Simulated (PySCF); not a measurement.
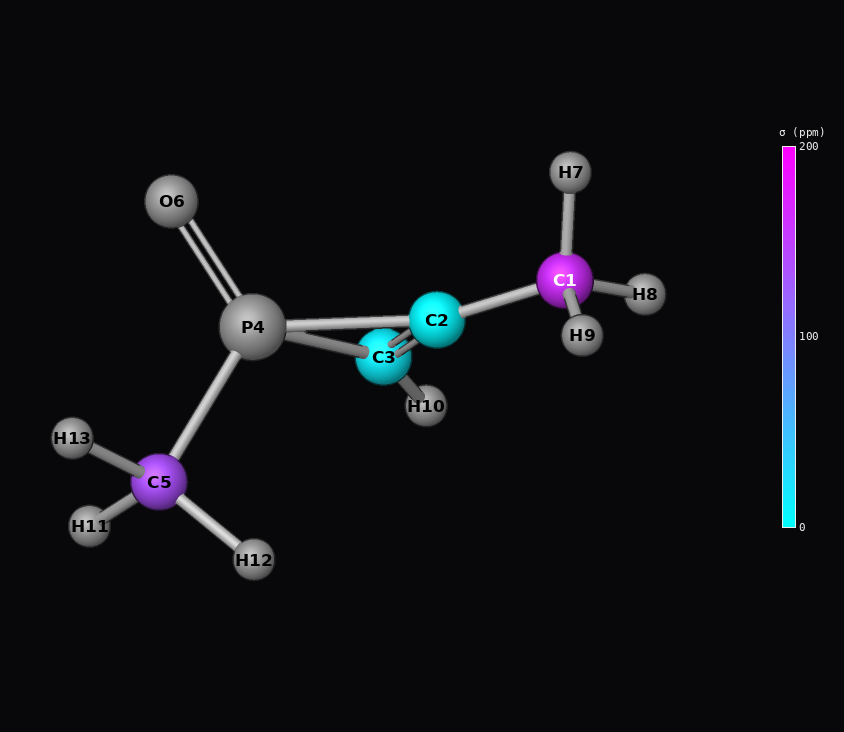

Atoms are coloured by their isotropic NMR shieldings (C only, the others grey). Geometry: a distorted geometry made from a computed GFN2-xTB structure, not a minimum. Level of theory: GIAO PBE0/pcSseg-1 NMR shielding, non-relativistic, gas phase (PySCF 2.14.0).

**Which C atom is the most shielded (lowest chemical shift)?**

C1 (163.3 ppm).

**Which C atom is the least shielded (highest chemical shift)?**

C2 (5.1 ppm).

**How wide is the range of C shifts?**

158.2 ppm.

List the isotropic NMR shieldings of the C atoms.

```
atom  σ (ppm)
  C1    163.3
  C2      5.1
  C3     12.1
  C5    136.5
```

The PBE0/pcSseg-1 NMR shielding run behind this (13 atoms in its input) took 37 s of wall time on one thread (processor not recorded).
